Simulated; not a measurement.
Consider CH6GaNS.

| atom | x (Å) | y (Å) | z (Å) |
| --- | --- | --- | --- |
| Ga | -0.6111 | -0.6473 | 1.4722 |
| N | -0.3037 | 0.4604 | -0.1201 |
| C | 0.4262 | -0.0555 | -1.2701 |
| S | 0.6884 | 0.6788 | 2.5224 |
| H | 0.4505 | 1.0299 | 0.9940 |
| H | -1.4872 | -1.9228 | 1.5415 |
| H | -1.0856 | 1.0336 | -0.4191 |
| H | 1.3388 | -0.5496 | -0.9246 |
| H | 0.7296 | 0.7554 | -1.9384 |
| H | -0.1459 | -0.7828 | -1.8578 |

A transition-state structure; geometry: PBE0-D4/def2-TZVP.

Method: RKS PBE0-D4/def2-TZVPP.

Predict the electron density and electron localisation function between the atoms.

Ga–N (1.96 Å): the density is about 0.71 e/Å³ at the midpoint; the ELF peaks at about 0.90 in the valence shell of N, 0.6 Å from its nucleus, and is about 0.35 at the midpoint.
Ga–S (2.13 Å): ρ at the midpoint is about 0.76 e/Å³; the ELF peaks at about 0.80 in the valence shell of S, 0.9 Å from its nucleus, and is about 0.65 at the midpoint.
Ga–H (1.55 Å): the density is about 1.1 e/Å³ at the midpoint; the ELF climbs to about 1 towards the hydrogen.

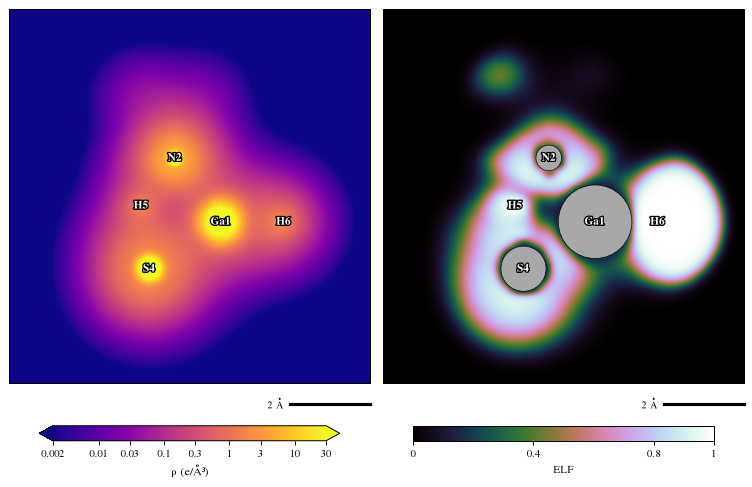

Computed electron density and electron localisation function on the plane of atoms N2, Ga1 and S4, in this order. Grey discs cover the atomic cores in the ELF map. 

Timing: the PBE0-D4/def2-TZVPP run behind this (10 atoms in its input) needed 3.8 s of wall time on 4 threads of Arm Neoverse V1. The command was `dft run in.yaml --threads 4 --pin off --events-out ev --progress --plain --max-ram 9574MiB`. The host was shared, and the program was a development build.
